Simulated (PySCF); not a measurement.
**FNa (SMILES [F][Na]) at r2SCAN/STO-6G**

Aim: the vertical singlet–triplet gap of FNa at r2SCAN/STO-6G, from 2 runs. 

The calculation is run with PySCF 2.14.0.

### 1 The system as given

FNa: 2 atoms, total charge 0, spin state singlet. As SMILES, `[F][Na]`. The shape is that of a PBE0-D4/def2-TZVP optimisation.

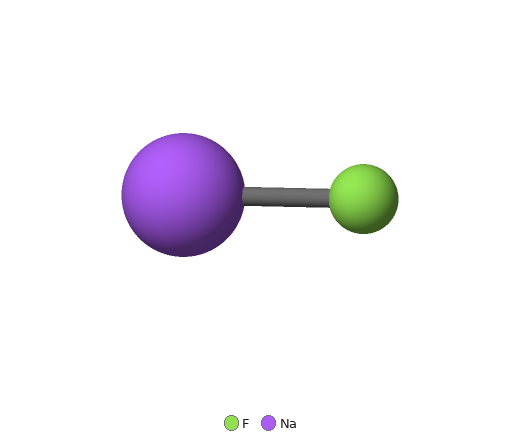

The structure, seen from a chosen angle (fluorine green, sodium purple).

### 2 The energy at r2SCAN/STO-6G

Input file input.py:

```python
from pyscf import gto, dft

system = gto.M(
    atom='''
F     -1.519529     0.453723    -0.798220
Na     1.575276    -0.567485     0.805968
''',
    unit='bohr',
    basis='sto-6g',
    spin=0,
    max_memory=1860,
    verbose=3,
)

mf = dft.RKS(system, xc='r2scan')
mf.grids.level = 5
mf.conv_tol = 1e-10
mf.kernel()
if not mf.converged:
    mf = mf.newton().run(mf.mo_coeff, mf.mo_occ)

etot = mf.e_tot
print('E = %.10f Eh' % etot)
```

Run with:

```sh
$ OMP_NUM_THREADS=1 python input.py
```

The log of the run:

```text
converged SCF energy = -260.845159365765
E = -260.8451593658 Eh
```

Run time: 2.7 s. Hardware: 1 thread of Intel Xeon Platinum 8259CL at 2.50GHz (Skylake/Cascade Lake), shared host; peak memory 0.16 GiB.

### 3 The triplet

Input file calc.py:

```python
from pyscf import gto, dft

mol = gto.M(
    atom=[
    ('F', (-0.804100, 0.240100, -0.422400)),
    ('Na', (0.833600, -0.300300, 0.426500)),
],
    max_memory=1860,
    spin=2,
    basis='sto-6g',
    charge=0,
    verbose=3,
)

mf = dft.UKS(mol, xc='r2scan')
mf.conv_tol = 1e-10
mf.grids.level = 5
mf.kernel()
if not mf.converged:
    mf = mf.newton().run(mf.mo_coeff, mf.mo_occ)

e_final = mf.e_tot
print('E = %.10f Eh' % e_final)
```

Run with:

```sh
$ OMP_NUM_THREADS=1 python calc.py
```

The log of the run:

```text
WARN: HOMO 0.111541735891808 >= LUMO -0.489996761597678

WARN: HOMO 0.293305139445427 >= LUMO -0.120396642567582

WARN: HOMO 0.290409053503905 >= LUMO -0.124762880568487

WARN: HOMO 0.291349777775603 >= LUMO -0.126325278120169

WARN: HOMO 0.291230633182242 >= LUMO -0.125802631624061

WARN: HOMO 0.29123320766103 >= LUMO -0.125829028693074

WARN: HOMO 0.291233132912357 >= LUMO -0.125828705778147

WARN: HOMO 0.291233092290373 >= LUMO -0.125828546377135

WARN: HOMO 0.29123311312605 >= LUMO -0.125828602682189

WARN: HOMO 0.291233107175858 >= LUMO -0.125828586833682

WARN: HOMO 0.291233109659761 >= LUMO -0.125828618234506

WARN: HOMO 0.2912331121866 >= LUMO -0.125828607988924

WARN: HOMO 0.291233131795982 >= LUMO -0.125828642285504

WARN: HOMO 0.291233231533996 >= LUMO -0.125828715078994

WARN: HOMO 0.291233034281249 >= LUMO -0.125828615578794

WARN: HOMO 0.291233100017648 >= LUMO -0.125828650528474

WARN: HOMO 0.2912330970741 >= LUMO -0.125828636846202

WARN: HOMO 0.291233097499359 >= LUMO -0.125828644213192

WARN: HOMO 0.291233095683769 >= LUMO -0.125828644547724

WARN: HOMO 0.291233092017371 >= LUMO -0.125828639123912

WARN: HOMO 0.291233086238506 >= LUMO -0.125828627515263

WARN: HOMO 0.291233114764812 >= LUMO -0.125750241213689

WARN: HOMO 0.291233308432571 >= LUMO -0.125842469078289

WARN: HOMO 0.291232902006056 >= LUMO -0.125807075865542

WARN: HOMO 0.291233124808594 >= LUMO -0.125814427674661

WARN: HOMO 0.291233123035834 >= LUMO -0.125821938769436

WARN: HOMO 0.29123312309195 >= LUMO -0.125825310006027

WARN: HOMO 0.291233120565474 >= LUMO -0.125829170816043

converged SCF energy = -260.59924711402  <S^2> = 2.0005835  2S+1 = 3.0003889
E = -260.5992471140 Eh
```

Wall time 9.9 s (1 thread of Intel Xeon Platinum 8259CL at 2.50GHz (Skylake/Cascade Lake), shared host); peak memory 0.18 GiB.

### 4 What came out

Level: r2SCAN/STO-6G.

```
                                        quantity          value
                           singlet: total energy  -260.84516 Eh
                          singlet: dipole moment         5.94 D
                           triplet: total energy  -260.59925 Eh
                          triplet: dipole moment         1.50 D
                                   triplet: ⟨S²⟩          2.001
vertical energy of the triplet above the singlet       6.692 eV
```

**Reading.** At this shape the triplet lies 6.69 eV (154 kcal/mol) above the singlet.
